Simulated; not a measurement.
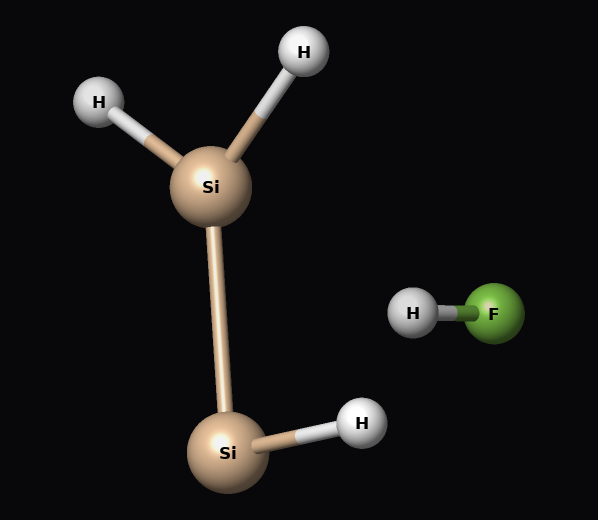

Ball-and-stick drawing of a structure.

State: charge −1, singlet. The geometry was computed by an optimisation with PBE0-D4/def2-TZVPD. No frequency run is at hand to confirm it as a minimum.

Description:

The species is FH₄Si₂⁻. Judged by distances it falls into 2 fragments: HF, Si2H3. The point group is C1. Coordination: 1 Si bent; 1 Si trigonal planar.

The PBE0-D4/def2-TZVPD run behind this (7 atoms in its input) took 56 s of wall time on 2 threads of Arm Neoverse V1. The host was shared, so the time is rough. The program was a development build.
